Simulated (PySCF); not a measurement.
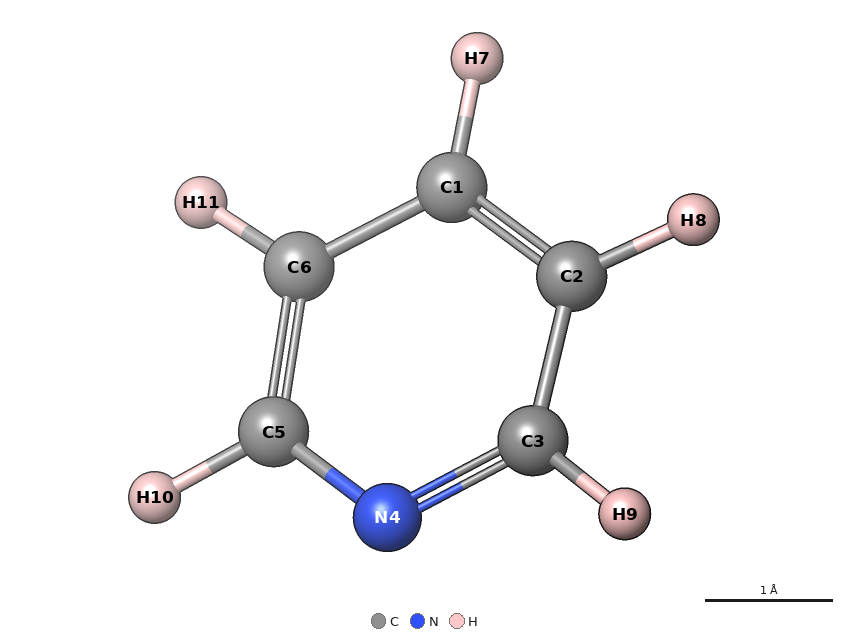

Orthographic view. Depth is shown by fading: the farther an atom, the more it takes the colour of the background. The geometry was computed by an optimisation with PBE0-D3(BJ)/def2-SVP. No frequency run is at hand to confirm it as a minimum.

Give the geometry as a Z-matrix, atoms in numerical order, with these reference atoms: 2 to 1; 3 to 2, 1; 4 to 3, 2, 1; 5 to 4, 3, 2; 6 to 1, 2, 3; 7 to 1, 2, 3; 8 to 2, 1, 7; 9 to 3, 4, 5; 10 to 5, 4, 3; 11 to 6, 1, 7.

```
C  
C    1   1.393
C    2   1.395   1   118.4
N    3   1.331   2   123.5   1     0.1
C    4   1.331   3   117.7   2    -0.1
C    1   1.393   2   118.5   3     0.0
H    1   1.093   2   120.7   3   180.0
H    2   1.092   1   121.3   7     0.0
H    3   1.096   4   116.4   5  -179.9
H    5   1.096   4   116.4   3  -179.9
H    6   1.092   1   121.3   7     0.0
```

Timing: the PBE0-D3(BJ)/def2-SVP geometry optimisation behind this (11 atoms in its input) took 52 s of wall time on one thread (processor not recorded).
